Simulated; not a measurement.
# Pd: from a guess to a relaxed structure, part 3 of 3

The task: take a trial cell of Pd to zero force and stress.

DFT PBE, scalar-relativistic, plane waves, PAW.

## (4) Spin check on a coarse mesh

input.yaml reads:

```yaml
crystal:
  lattice:
    - [2.5329205538, 0.0, 0.0]
    - [0.0, 2.5501118731, 0.0]
    - [0.0, 0.0, 23.8]
  atoms:
    - { symbol: Pd, position: [0.5, 0.0, 0.2941176471], spin: 1.0 }
  periodic: [true, true, false]
basis:
  ecutwfc: 420
kpoints:
  mp_grid: { grid: [6, 6, 1] }
hamiltonian:
  xc: pbe
scf:
  occupations: { method: gaussian, width: 0.1 }
  lower_state_search: "off"
output:
  forces: true
  stress: true
  eigenvalues: true
  populations: true
magnetization:
  spin_polarized: true
```

On the command line:

```bash
dft run input.yaml --threads 1 --pin off --max-ram 2048MiB --backend cpu --events-out ev --progress --plain --runs-dir out
```

The program printed, cut to the lines that bear on the results:

```text
[...]
SCF converged after 18 iterations
Magnetization: 0.3563 μB (9.1782 up, 8.8218 down)
Absolute magnetization: 0.3566 μB (∫|ρ↑−ρ↓|, with the PAW one-centre terms)
Spin contamination: 0.0053 ħ² per cell (⟨S²⟩ above its minimum at these occupations)
Per-site moments (μB) at R_I (Å): [(0.31591881182979686, 1.0448297284424999)]
Free energy (F): -6971.462281 eV
[...]
E sigma→0 (E₀):  -6971.456150 eV
[...]
  P = ½ c Tr σ = -0.0704 N/m
--- Band table (eV; the first three rows and the last of 32) ---
  k-point 0 ↑: bands = ["-89.3797", "-55.0346", "-55.0151", "-54.7992", "-10.3973", "-10.2132", "-7.3469", "-6.0641", "-6.0490", "-5.4442", "-3.7118", "-0.2518 (-0.2673°)", "0.1423", "0.8567"]
[...]
  ° read free of the cell's end (the report's vacuum.weakly_bound_levels)
--- Löwdin populations: 1 site ---
  site symbol       q [e]    m [muB]
     0     Pd     17.2932     0.3086
  spilling = 0.039264 (of n_electrons = 18.000000)
```

Wall time 22 s (1 thread of Arm Neoverse N1, shared host); peak memory 0.36 GiB.

By site:

```
atom  moment in the atom's sphere (μB)  Löwdin electrons
 Pd1                              0.32             17.29
```

The Löwdin counts miss 0.71 of the 18 electrons, which the atomic orbitals do not span, so they are no charges.

The same cell is solved with trial moments on Pd. The largest site moment that stays is 0.32 μB and the cell's total 0.36 μB. The workflow keeps spin only above 0.25 μB on a site, so spin is kept from here on.

## (5) Relaxation on the finer mesh

The end of the coarse run is the new start.

input.yaml reads:

```yaml
crystal:
  lattice:
    - [2.5329205538, 0.0, 0.0]
    - [0.0, 2.5501118731, 0.0]
    - [0.0, 0.0, 23.8]
  atoms:
    - { symbol: Pd, position: [0.5, 0.0, 0.2941176471], spin: 0.35 }
  periodic: [true, true, false]
basis:
  ecutwfc: 420
kpoints:
  mp_grid: { grid: [22, 22, 1] }
hamiltonian:
  xc: pbe
scf:
  occupations: { method: gaussian, width: 0.1 }
output:
  forces: true
  stress: true
  eigenvalues: true
  populations: true
  write_density: true
  write_potential: true
  elf: true
  volumetric_format: npy
magnetization:
  spin_polarized: true
relax:
  adjacent_minimum: "off"
  f_tol: 0.01
  max_steps: 80
  cell: { stress_2d_tol: 0.02 }
```

On the command line:

```bash
dft run input.yaml --threads 1 --pin off --max-ram 2048MiB --backend cpu --events-out ev --progress --plain --runs-dir out
```

The program printed, cut to the lines that bear on the results:

```text
Warning: RAYON_NUM_THREADS=1 ignored (pool sized by the plan → 1); use --threads N
[...]
[... 3 set-up lines as earlier in the session ...]
[...]
Crystal: 1 atoms, lattice volume = 153.730 Å³
Basis set: ecut = 420 eV, 3003 PW (Γ), exchange–correlation on 36×36×320 points (8 copies of the dense FFT grid, shifted against one another)
Bands: 14, of which v1, the nominal top of the filled ones, is band 9 counted from 1 (8 counted from 0)
[... 1 set-up line as earlier in the session ...]
[...]
WARN: The output density's exchange-correlation potential varies sharply where the density is thin. Do not read a vacuum level from v_tot or v_xc, or from such a field of the output density. On a cell that repeats whose density bears no net charge and no dipole along the vacuum's axis use [...]
  ° read free of the cell's end (the report's vacuum.weakly_bound_levels)
--- Relaxed structure (3 steps of the walk, 3 accepted, 1 SCFs on fresh bases) ---
  F+E_penalty+E_count = -6971.49672530 eV   max|allowed force component| = 0.000e0 eV/Å   (the final SCF, on the basis selected at the relaxed cell)
  cell:  # Å, volume = 153.3310 Å³
    - [2.5382613881251057, 0.0, 0.0]
    - [0.0, 2.5381467455668405, 0.0]
    - [0.0, 0.0, 23.8]
  atoms:
    - { symbol: Pd, position: [0.5, 0.0, 0.2941176471] }
--- Löwdin populations: 1 site ---
  site symbol       q [e]    m [muB]
     0     Pd     17.3115     0.2607
  spilling = 0.038248 (of n_electrons = 18.000000)
```

Run time: 9.7 min. Hardware: 1 thread of Arm Neoverse N1, shared host; peak memory 0.76 GiB.

Relaxation path:

```
step  energy from step 1 (eV/cell)  largest force component (eV/Å)  area (Å²)
   1                        0.0000                          0.0000      6.459
   2                       -0.0002                          0.0000      6.448
   3                       -0.0003                          0.0000      6.442
   4                       -0.0003                          0.0000      6.442
```

Step 1 is the start. The plane-wave basis is chosen anew at step 4, where the geometry repeats and the energy can jump.

```
                                               before            after
                                 a (Å)          2.533            2.538
                                 b (Å)          2.550            2.538
                                 γ (°)           90.0             90.0
                        area (Å²/atom)           6.46             6.44
thickness between outermost nuclei (Å)           0.00             0.00
                 shortest distance (Å)          2.533            2.538
                           layer group  pmmm (No. 37)  p4/mmm (No. 61)
```

Site by site:

```
atom  moment in the atom's sphere (μB)  Löwdin electrons
 Pd1                              0.26             17.31
```

The Löwdin counts miss 0.69 of the 18 electrons, which the atomic orbitals do not span, so they are no charges.

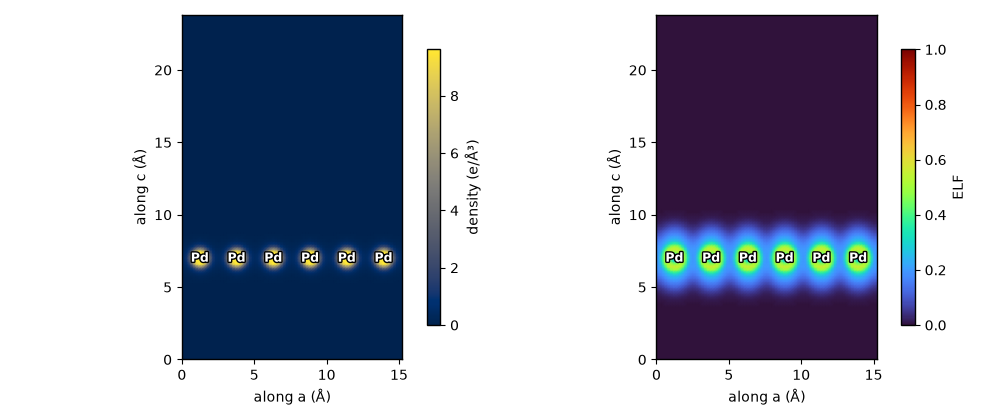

Density (left) and ELF (right) in a lattice plane of the grid's cell (edges 2.54 and 23.80 Å, at 0.000 of the third edge), which holds Pd. Only atoms in the plane are labelled; the density scale stops at 9.62 e/Å³. Both are smooth fields of the valence electrons: close to the nuclei they are not physical.

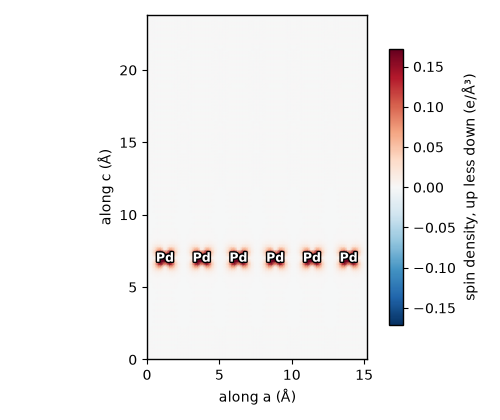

Spin density in a lattice plane of the grid's cell (edges 2.54 and 23.80 Å, at 0.000 of the third edge), which holds Pd.

## (6) Outcome

This closing draws on all 3 parts. Changes of volume or cell count from the first structure of part 1.

| quantity | value |
| --- | --- |
| symmetry at the end (tolerance 0.05 Å) | layer group p4/mmm (No. 61) |
| relaxed cell | a = 2.538 Å, b = 2.538 Å, γ = 90.0° |
| area | 6.44 Å²/atom |
| thickness between outermost nuclei | 0.00 Å |
| energy over the standard state | +1.36 eV/atom |
| gap on the mesh | none (metal) |
| total moment | 0.28 μB/cell |

In words: The symmetry goes from layer group pmmm (No. 37) to layer group p4/mmm (No. 61), and the area per atom shrinks by 7.9 % from the first guess. It lies above the element's standard state, so it is metastable at best. No finished test with a distortion of lower symmetry is shown, so the end may be a saddle point. Other magnetic orders were not searched.
